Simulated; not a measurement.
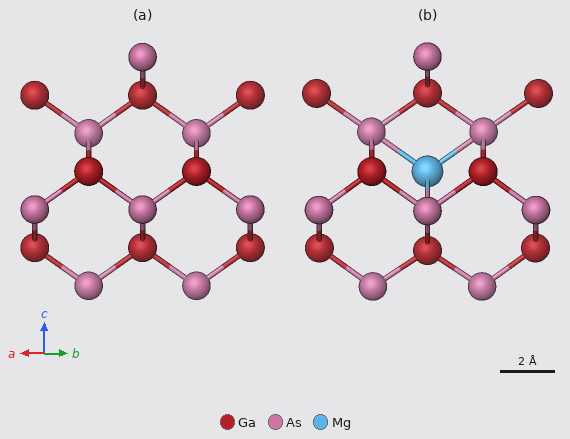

Left: perfect GaAs. Right: the same region with one point defect, after relaxing the atoms in a supercell of 128 sites. Style: ball-and-stick. Shown: the atoms within 5.4 Å of one point, in a slice 4.2 Å thick across the line of sight, along [110].

The calculation used an electronic-structure code, DFT, PBEsol, PAW, plane waves. (plane-wave cutoff 420 eV; k-point mesh 1 × 1 × 1; mesh shifted by (0.25, 0.25, 0.25); no spin polarisation) Fermi-Dirac smearing of 0.01 eV. The axes drawn are those of the host's conventional cell.

Q: What kind of defect was made?

A: An extra magnesium atom is put between the host's atoms (an interstitial).

The charge state of the cell is 0.

Q: How does the lattice respond?

A: The Mg atom starts with 4 As at 2.45 Å, 6 Ga at 2.83 Å around its place and ends with 4 As at 2.55 Å, 6 Ga at 2.91 to 2.94 Å. Of the host's atoms, a gallium atom moves furthest from its site, by 0.14 Å.

Run time: the PBEsol relaxation behind this (129 atoms in its input) took 24 s on one NVIDIA GB300 GPU, with 8 threads of Arm Neoverse V2. The machine was shared, and the program was a development build.
